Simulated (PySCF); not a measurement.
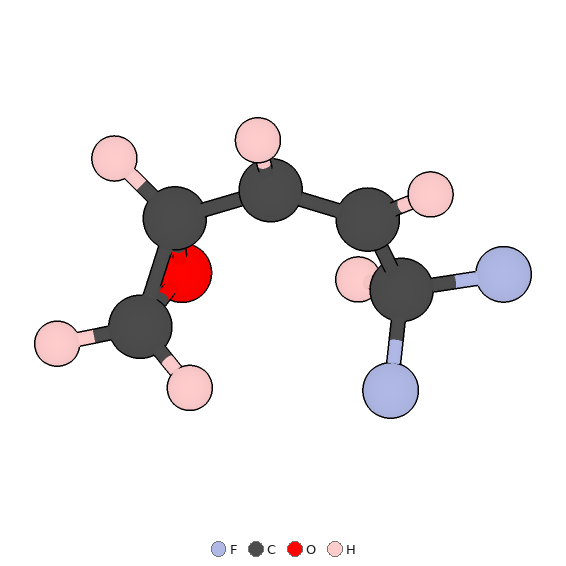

The picture comes from a calculation with PySCF.

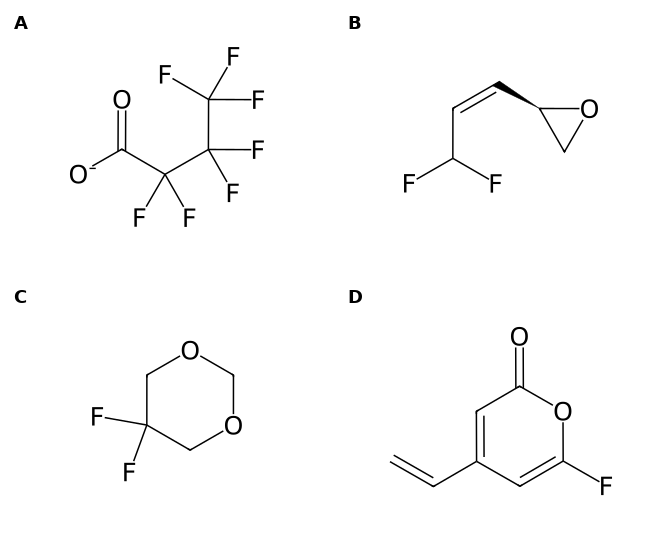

Which structural formula matches the 3D model?

Answer. B, `FC(F)/C=C\[C@@H]1CO1`.

Run times: 4 timed runs behind this (inputs of 13 to 15 atoms) took 71 s to 7 min of wall time each, on 1 to 2 threads of various AMD EPYC and Intel Xeon processors. The hosts were shared, so the times are rough.
